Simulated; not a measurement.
# Run report: SiH5SF, molecular dynamics (part 1 of 3)

The run: molecular dynamics of SiH5SF. Method and program: RKS PBE0-D4/6-31G*.

It belongs to a series of runs on one base structure; here: dynamics from the highest image of the converged band. Figures and captions count atoms from 1; the log counts them from 0 in places.

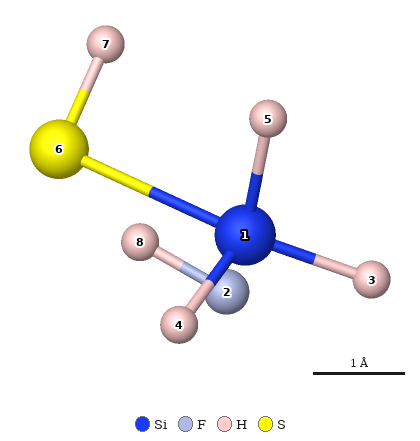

*The input geometry (ball-and-stick view, seen at a tilt; atoms are numbered from 1 in the order of the input).*

Bond lengths as drawn: F–H 1.10 Å, H–S 1.35 Å, H–Si 1.48 to 1.49 Å and S–Si 2.44 Å.

Summary:

| quantity | value |
| --- | --- |
| outcome | finished |
| mean temperature over the second half | 1286 K |
| trajectory | 200 steps, 100 fs |
| ensemble | nve |
| temperature in the input | 300.0 K |
| time step | 0.5 fs |
| potential energy (last step) | −21500.3470 eV |
| mean-field energy (last step) | −21500.2430 eV |
| largest force (length of the vector) (last step) | 1.993 eV/Å |
| hardware | 1 thread of Arm Neoverse V1, 24 GiB of memory available, shared host |
| wall time | 7.8 min |
| peak memory | 0.12 GiB |

Remarks:

So short a trajectory is not equilibrated.

Input:
```yaml
crystal:
  periodic: [false, false, false]
  atoms:
    - { symbol: Si, position_ang: [-0.221931, 0.030139, -0.148092] }
    - { symbol: F, position_ang: [-0.167101, 0.063522, 1.794336] }
    - { symbol: H, position_ang: [1.209769, -0.35823, 0.029999] }
    - { symbol: H, position_ang: [-0.278563, 1.454142, -0.551598] }
    - { symbol: H, position_ang: [-0.639736, -0.901609, -1.238286] }
    - { symbol: S, position_ang: [-2.513033, 0.041063, 0.680893] }
    - { symbol: H, position_ang: [-2.707094, -1.291112, 0.708538] }
    - { symbol: H, position_ang: [-1.27011, 0.089283, 1.82471] }
basis:
  gaussian: { orbitals: "6-31G*" }
hamiltonian:
  xc: pbe0
  dispersion: d4
md:
  timestep: 0.5
  n_steps: 200
  ensemble: nve
  temperature: 300.0
  initial_velocities: maxwell_boltzmann
  seed: 4837
```

Launch command:
```bash
dft run input.yaml --threads 1 --pin off --max-ram 2048MiB --backend cpu --events-out ev --progress --plain --runs-dir out
```

Log:
```
Engine: dft, aarch64-unknown-linux-gnu
Functional definition: PBE0
  parameter a = 0.25
  parameter kappa = 0.804
  parameter beta = 0.06672455060314922
  exchange = (1 - a)*pbe_x(kappa = kappa, mu = beta*pi^2/3) + a*exact_x
  correlation = pbe_c(beta = beta)
656 factors; integrals over basis functions are off by at most 7.5e-4 eV
mean field evaluation 1: about -21498.5691 eV, gradient 2.3e1 eV
mean field evaluation 2: about -21498.2654 eV, gradient 2.9e1 eV
mean field evaluation 4: about -21499.5432 eV, gradient 1.0e0 eV
mean field evaluation 8: about -21499.5612 eV, gradient 8.5e-3 eV
mean field -21499.56115687 eV, -790.0942995890 hartree, gradient 6.0e-5 eV, S^2 0.000000; 0 other end points of the search recorded, 0 dependent functions left out
the calculation of the forces begins
reference -21499.56118144 eV, -790.0943004919 hartree; 22, 22 occupied and 41, 41 virtual orbitals, 656 factors
md step     0: t =     0.00 fs  T =   300.0 K  F+E_penalty+E_count = -21499.68046301 eV  E_kin = 0.232668 eV  conserved = -21499.44779501 eV  (22 SCF iters)
these checks for a lower state are left out or cut short: starts, cluster_reference, orbital_swaps, neighbouring_geometries, increment
656 factors; integrals over basis functions are off by at most 7.6e-4 eV
mean field evaluation 16: about -21499.5554 eV, gradient 6.2e-1 eV
mean field -21499.55700615 eV, -790.0941470530 hartree, gradient 1.3e-5 eV, S^2 0.000000; 0 other end points of the search recorded, 0 dependent functions left out
the calculation of the forces begins
reference -21499.55703073 eV, -790.0941479562 hartree; 22, 22 occupied and 41, 41 virtual orbitals, 656 factors
md step     1: t =     0.50 fs  T =   294.6 K  F+E_penalty+E_count = -21499.67625111 eV  E_kin = 0.228506 eV  conserved = -21499.44774505 eV  (24 SCF iters)
[... from here on the SCF iterations and repeated set-up lines of each step are left out, up to the last step ...]
md step     2: t =     1.00 fs  T =   281.6 K  F+E_penalty+E_count = -21499.66602754 eV  E_kin = 0.218388 eV  conserved = -21499.44763924 eV  (24 SCF iters)
md step     3: t =     1.50 fs  T =   262.9 K  F+E_penalty+E_count = -21499.65140947 eV  E_kin = 0.203910 eV  conserved = -21499.44749905 eV  (24 SCF iters)
md step     4: t =     2.00 fs  T =   241.4 K  F+E_penalty+E_count = -21499.63457593 eV  E_kin = 0.187227 eV  conserved = -21499.44734886 eV  (24 SCF iters)
md step     5: t =     2.50 fs  T =   220.1 K  F+E_penalty+E_count = -21499.61787844 eV  E_kin = 0.170665 eV  conserved = -21499.44721299 eV  (24 SCF iters)
md step     6: t =     3.00 fs  T =   201.6 K  F+E_penalty+E_count = -21499.60345226 eV  E_kin = 0.156341 eV  conserved = -21499.44711171 eV  (23 SCF iters)
md step     7: t =     3.50 fs  T =   188.0 K  F+E_penalty+E_count = -21499.59288799 eV  E_kin = 0.145828 eV  conserved = -21499.44706008 eV  (23 SCF iters)
md step     8: t =     4.00 fs  T =   180.4 K  F+E_penalty+E_count = -21499.58700105 eV  E_kin = 0.139938 eV  conserved = -21499.44706349 eV  (24 SCF iters)
md step     9: t =     4.50 fs  T =   178.7 K  F+E_penalty+E_count = -21499.58573779 eV  E_kin = 0.138619 eV  conserved = -21499.44711923 eV  (24 SCF iters)
md step    10: t =     5.00 fs  T =   181.8 K  F+E_penalty+E_count = -21499.58822006 eV  E_kin = 0.141004 eV  conserved = -21499.44721597 eV  (24 SCF iters)
md step    11: t =     5.50 fs  T =   187.7 K  F+E_penalty+E_count = -21499.59292391 eV  E_kin = 0.145587 eV  conserved = -21499.44733719 eV  (24 SCF iters)
md step    12: t =     6.00 fs  T =   194.0 K  F+E_penalty+E_count = -21499.59795532 eV  E_kin = 0.150494 eV  conserved = -21499.44746112 eV  (24 SCF iters)
md step    13: t =     6.50 fs  T =   198.3 K  F+E_penalty+E_count = -21499.60138938 eV  E_kin = 0.153823 eV  conserved = -21499.44756640 eV  (24 SCF iters)
md step    14: t =     7.00 fs  T =   198.5 K  F+E_penalty+E_count = -21499.60161322 eV  E_kin = 0.153979 eV  conserved = -21499.44763386 eV  (23 SCF iters)
md step    15: t =     7.50 fs  T =   193.4 K  F+E_penalty+E_count = -21499.59762806 eV  E_kin = 0.149978 eV  conserved = -21499.44765032 eV  (24 SCF iters)
md step    16: t =     8.00 fs  T =   182.6 K  F+E_penalty+E_count = -21499.58925941 eV  E_kin = 0.141649 eV  conserved = -21499.44760993 eV  (24 SCF iters)
md step    17: t =     8.50 fs  T =   167.3 K  F+E_penalty+E_count = -21499.57723976 eV  E_kin = 0.129723 eV  conserved = -21499.44751651 eV  (24 SCF iters)
md step    18: t =     9.00 fs  T =   149.2 K  F+E_penalty+E_count = -21499.56313442 eV  E_kin = 0.115750 eV  conserved = -21499.44738472 eV  (25 SCF iters)
md step    19: t =     9.50 fs  T =   131.3 K  F+E_penalty+E_count = -21499.54909848 eV  E_kin = 0.101860 eV  conserved = -21499.44723845 eV  (23 SCF iters)
md step    20: t =    10.00 fs  T =   116.5 K  F+E_penalty+E_count = -21499.53748486 eV  E_kin = 0.090376 eV  conserved = -21499.44710933 eV  (23 SCF iters)
md step    21: t =    10.50 fs  T =   107.4 K  F+E_penalty+E_count = -21499.53035228 eV  E_kin = 0.083324 eV  conserved = -21499.44702806 eV  (23 SCF iters)
md step    22: t =    11.00 fs  T =   105.7 K  F+E_penalty+E_count = -21499.52898326 eV  E_kin = 0.081966 eV  conserved = -21499.44701710 eV  (22 SCF iters)
md step    23: t =    11.50 fs  T =   111.5 K  F+E_penalty+E_count = -21499.53354177 eV  E_kin = 0.086459 eV  conserved = -21499.44708232 eV  (22 SCF iters)
md step    24: t =    12.00 fs  T =   123.5 K  F+E_penalty+E_count = -21499.54299266 eV  E_kin = 0.095784 eV  conserved = -21499.44720899 eV  (23 SCF iters)
md step    25: t =    12.50 fs  T =   139.2 K  F+E_penalty+E_count = -21499.55533152 eV  E_kin = 0.107965 eV  conserved = -21499.44736639 eV  (23 SCF iters)
md step    26: t =    13.00 fs  T =   155.4 K  F+E_penalty+E_count = -21499.56806028 eV  E_kin = 0.120543 eV  conserved = -21499.44751762 eV  (23 SCF iters)
md step    27: t =    13.50 fs  T =   169.1 K  F+E_penalty+E_count = -21499.57875907 eV  E_kin = 0.131128 eV  conserved = -21499.44763108 eV  (23 SCF iters)
md step    28: t =    14.00 fs  T =   177.8 K  F+E_penalty+E_count = -21499.58558369 eV  E_kin = 0.137896 eV  conserved = -21499.44768818 eV  (23 SCF iters)
md step    29: t =    14.50 fs  T =   180.4 K  F+E_penalty+E_count = -21499.58756891 eV  E_kin = 0.139884 eV  conserved = -21499.44768465 eV  (23 SCF iters)
md step    30: t =    15.00 fs  T =   176.7 K  F+E_penalty+E_count = -21499.58470365 eV  E_kin = 0.137075 eV  conserved = -21499.44762862 eV  (23 SCF iters)
md step    31: t =    15.50 fs  T =   168.0 K  F+E_penalty+E_count = -21499.57781130 eV  E_kin = 0.130275 eV  conserved = -21499.44753669 eV  (23 SCF iters)
md step    32: t =    16.00 fs  T =   155.9 K  F+E_penalty+E_count = -21499.56830239 eV  E_kin = 0.120875 eV  conserved = -21499.44742756 eV  (23 SCF iters)
md step    33: t =    16.50 fs  T =   142.6 K  F+E_penalty+E_count = -21499.55787652 eV  E_kin = 0.110557 eV  conserved = -21499.44731955 eV  (23 SCF iters)
md step    34: t =    17.00 fs  T =   130.2 K  F+E_penalty+E_count = -21499.54822778 eV  E_kin = 0.100999 eV  conserved = -21499.44722880 eV  (23 SCF iters)
md step    35: t =    17.50 fs  T =   120.7 K  F+E_penalty+E_count = -21499.54079168 eV  E_kin = 0.093625 eV  conserved = -21499.44716630 eV  (23 SCF iters)
md step    36: t =    18.00 fs  T =   115.3 K  F+E_penalty+E_count = -21499.53656395 eV  E_kin = 0.089425 eV  conserved = -21499.44713846 eV  (23 SCF iters)
md step    37: t =    18.50 fs  T =   114.6 K  F+E_penalty+E_count = -21499.53599788 eV  E_kin = 0.088852 eV  conserved = -21499.44714580 eV  (23 SCF iters)
md step    38: t =    19.00 fs  T =   118.4 K  F+E_penalty+E_count = -21499.53898530 eV  E_kin = 0.091800 eV  conserved = -21499.44718564 eV  (23 SCF iters)
md step    39: t =    19.50 fs  T =   125.9 K  F+E_penalty+E_count = -21499.54490130 eV  E_kin = 0.097649 eV  conserved = -21499.44725239 eV  (24 SCF iters)
md step    40: t =    20.00 fs  T =   135.8 K  F+E_penalty+E_count = -21499.55269495 eV  E_kin = 0.105356 eV  conserved = -21499.44733894 eV  (25 SCF iters)
md step    41: t =    20.50 fs  T =   146.4 K  F+E_penalty+E_count = -21499.56100729 eV  E_kin = 0.113570 eV  conserved = -21499.44743684 eV  (24 SCF iters)
md step    42: t =    21.00 fs  T =   155.7 K  F+E_penalty+E_count = -21499.56831497 eV  E_kin = 0.120780 eV  conserved = -21499.44753488 eV  (24 SCF iters)
md step    43: t =    21.50 fs  T =   161.8 K  F+E_penalty+E_count = -21499.57311726 eV  E_kin = 0.125500 eV  conserved = -21499.44761762 eV  (24 SCF iters)
md step    44: t =    22.00 fs  T =   163.1 K  F+E_penalty+E_count = -21499.57418512 eV  E_kin = 0.126520 eV  conserved = -21499.44766555 eV  (23 SCF iters)
md step    45: t =    22.50 fs  T =   158.9 K  F+E_penalty+E_count = -21499.57086331 eV  E_kin = 0.123204 eV  conserved = -21499.44765930 eV  (23 SCF iters)
md step    46: t =    23.00 fs  T =   149.3 K  F+E_penalty+E_count = -21499.56335842 eV  E_kin = 0.115771 eV  conserved = -21499.44758781 eV  (24 SCF iters)
md step    47: t =    23.50 fs  T =   135.9 K  F+E_penalty+E_count = -21499.55289053 eV  E_kin = 0.105433 eV  conserved = -21499.44745716 eV  (24 SCF iters)
md step    48: t =    24.00 fs  T =   121.6 K  F+E_penalty+E_count = -21499.54157914 eV  E_kin = 0.094285 eV  conserved = -21499.44729434 eV  (23 SCF iters)
md step    49: t =    24.50 fs  T =   109.4 K  F+E_penalty+E_count = -21499.53201114 eV  E_kin = 0.084869 eV  conserved = -21499.44714223 eV  (23 SCF iters)
md step    50: t =    25.00 fs  T =   102.6 K  F+E_penalty+E_count = -21499.52657939 eV  E_kin = 0.079535 eV  conserved = -21499.44704445 eV  (23 SCF iters)
md step    51: t =    25.50 fs  T =   102.9 K  F+E_penalty+E_count = -21499.52681741 eV  E_kin = 0.079790 eV  conserved = -21499.44702734 eV  (23 SCF iters)
md step    52: t =    26.00 fs  T =   110.8 K  F+E_penalty+E_count = -21499.53299028 eV  E_kin = 0.085898 eV  conserved = -21499.44709199 eV  (23 SCF iters)
md step    53: t =    26.50 fs  T =   124.9 K  F+E_penalty+E_count = -21499.54408441 eV  E_kin = 0.096870 eV  conserved = -21499.44721420 eV  (23 SCF iters)
md step    54: t =    27.00 fs  T =   142.9 K  F+E_penalty+E_count = -21499.55817229 eV  E_kin = 0.110815 eV  conserved = -21499.44735748 eV  (23 SCF iters)
md step    55: t =    27.50 fs  T =   161.8 K  F+E_penalty+E_count = -21499.57297320 eV  E_kin = 0.125486 eV  conserved = -21499.44748681 eV  (23 SCF iters)
md step    56: t =    28.00 fs  T =   179.0 K  F+E_penalty+E_count = -21499.58640290 eV  E_kin = 0.138825 eV  conserved = -21499.44757745 eV  (23 SCF iters)
md step    57: t =    28.50 fs  T =   192.6 K  F+E_penalty+E_count = -21499.59696887 eV  E_kin = 0.149350 eV  conserved = -21499.44761862 eV  (23 SCF iters)
md step    58: t =    29.00 fs  T =   201.6 K  F+E_penalty+E_count = -21499.60395838 eV  E_kin = 0.156348 eV  conserved = -21499.44761034 eV  (22 SCF iters)
md step    59: t =    29.50 fs  T =   206.2 K  F+E_penalty+E_count = -21499.60744769 eV  E_kin = 0.159887 eV  conserved = -21499.44756062 eV  (23 SCF iters)
md step    60: t =    30.00 fs  T =   207.2 K  F+E_penalty+E_count = -21499.60818404 eV  E_kin = 0.160702 eV  conserved = -21499.44748217 eV  (23 SCF iters)
md step    61: t =    30.50 fs  T =   206.3 K  F+E_penalty+E_count = -21499.60739046 eV  E_kin = 0.160002 eV  conserved = -21499.44738870 eV  (23 SCF iters)
md step    62: t =    31.00 fs  T =   205.3 K  F+E_penalty+E_count = -21499.60653226 eV  E_kin = 0.159235 eV  conserved = -21499.44729740 eV  (25 SCF iters)
md step    63: t =    31.50 fs  T =   206.1 K  F+E_penalty+E_count = -21499.60705253 eV  E_kin = 0.159828 eV  conserved = -21499.44722487 eV  (24 SCF iters)
md step    64: t =    32.00 fs  T =   210.1 K  F+E_penalty+E_count = -21499.61010906 eV  E_kin = 0.162923 eV  conserved = -21499.44718557 eV  (24 SCF iters)
md step    65: t =    32.50 fs  T =   218.1 K  F+E_penalty+E_count = -21499.61635193 eV  E_kin = 0.169165 eV  conserved = -21499.44718719 eV  (24 SCF iters)
md step    66: t =    33.00 fs  T =   230.3 K  F+E_penalty+E_count = -21499.62581363 eV  E_kin = 0.178589 eV  conserved = -21499.44722500 eV  (24 SCF iters)
md step    67: t =    33.50 fs  T =   245.9 K  F+E_penalty+E_count = -21499.63798566 eV  E_kin = 0.190705 eV  conserved = -21499.44728097 eV  (28 SCF iters)
md step    68: t =    34.00 fs  T =   264.0 K  F+E_penalty+E_count = -21499.65209418 eV  E_kin = 0.204764 eV  conserved = -21499.44732975 eV  (28 SCF iters)
md step    69: t =    34.50 fs  T =   283.8 K  F+E_penalty+E_count = -21499.66746956 eV  E_kin = 0.220115 eV  conserved = -21499.44735443 eV  (28 SCF iters)
md step    70: t =    35.00 fs  T =   304.8 K  F+E_penalty+E_count = -21499.68377755 eV  E_kin = 0.236415 eV  conserved = -21499.44736224 eV  (24 SCF iters)
md step    71: t =    35.50 fs  T =   326.9 K  F+E_penalty+E_count = -21499.70089230 eV  E_kin = 0.253508 eV  conserved = -21499.44738445 eV  (23 SCF iters)
md step    72: t =    36.00 fs  T =   349.4 K  F+E_penalty+E_count = -21499.71843028 eV  E_kin = 0.270978 eV  conserved = -21499.44745264 eV  (23 SCF iters)
md step    73: t =    36.50 fs  T =   371.0 K  F+E_penalty+E_count = -21499.73530503 eV  E_kin = 0.287740 eV  conserved = -21499.44756520 eV  (23 SCF iters)
md step    74: t =    37.00 fs  T =   389.5 K  F+E_penalty+E_count = -21499.74977540 eV  E_kin = 0.302098 eV  conserved = -21499.44767722 eV  (22 SCF iters)
md step    75: t =    37.50 fs  T =   402.8 K  F+E_penalty+E_count = -21499.76012812 eV  E_kin = 0.312403 eV  conserved = -21499.44772540 eV  (23 SCF iters)
md step    76: t =    38.00 fs  T =   410.0 K  F+E_penalty+E_count = -21499.76562750 eV  E_kin = 0.317958 eV  conserved = -21499.44766966 eV  (23 SCF iters)
md step    77: t =    38.50 fs  T =   412.1 K  F+E_penalty+E_count = -21499.76713616 eV  E_kin = 0.319622 eV  conserved = -21499.44751427 eV  (23 SCF iters)
md step    78: t =    39.00 fs  T =   412.3 K  F+E_penalty+E_count = -21499.76705436 eV  E_kin = 0.319749 eV  conserved = -21499.44730503 eV  (22 SCF iters)
md step    79: t =    39.50 fs  T =   414.6 K  F+E_penalty+E_count = -21499.76862658 eV  E_kin = 0.321520 eV  conserved = -21499.44710661 eV  (23 SCF iters)
md step    80: t =    40.00 fs  T =   422.9 K  F+E_penalty+E_count = -21499.77494801 eV  E_kin = 0.327971 eV  conserved = -21499.44697704 eV  (23 SCF iters)
md step    81: t =    40.50 fs  T =   439.8 K  F+E_penalty+E_count = -21499.78804838 eV  E_kin = 0.341095 eV  conserved = -21499.44695345 eV  (23 SCF iters)
md step    82: t =    41.00 fs  T =   465.8 K  F+E_penalty+E_count = -21499.80830534 eV  E_kin = 0.361262 eV  conserved = -21499.44704377 eV  (23 SCF iters)
md step    83: t =    41.50 fs  T =   499.1 K  F+E_penalty+E_count = -21499.83430453 eV  E_kin = 0.387075 eV  conserved = -21499.44722948 eV  (24 SCF iters, 3 dispersion substeps)
md step    84: t =    42.00 fs  T =   536.0 K  F+E_penalty+E_count = -21499.86313451 eV  E_kin = 0.415666 eV  conserved = -21499.44746894 eV  (24 SCF iters, 3 dispersion substeps)
md step    85: t =    42.50 fs  T =   571.7 K  F+E_penalty+E_count = -21499.89105624 eV  E_kin = 0.443353 eV  conserved = -21499.44770306 eV  (24 SCF iters, 3 dispersion substeps)
md step    86: t =    43.00 fs  T =   601.6 K  F+E_penalty+E_count = -21499.91445312 eV  E_kin = 0.466590 eV  conserved = -21499.44786344 eV  (28 SCF iters, 3 dispersion substeps)
md step    87: t =    43.50 fs  T =   622.8 K  F+E_penalty+E_count = -21499.93091212 eV  E_kin = 0.483023 eV  conserved = -21499.44788904 eV  (28 SCF iters, 3 dispersion substeps)
md step    88: t =    44.00 fs  T =   634.9 K  F+E_penalty+E_count = -21499.94015166 eV  E_kin = 0.492396 eV  conserved = -21499.44775583 eV  (28 SCF iters, 3 dispersion substeps)
md step    89: t =    44.50 fs  T =   640.6 K  F+E_penalty+E_count = -21499.94434851 eV  E_kin = 0.496844 eV  conserved = -21499.44750458 eV  (23 SCF iters, 3 dispersion substeps)
md step    90: t =    45.00 fs  T =   645.0 K  F+E_penalty+E_count = -21499.94745798 eV  E_kin = 0.500217 eV  conserved = -21499.44724086 eV  (24 SCF iters, 3 dispersion substeps)
```
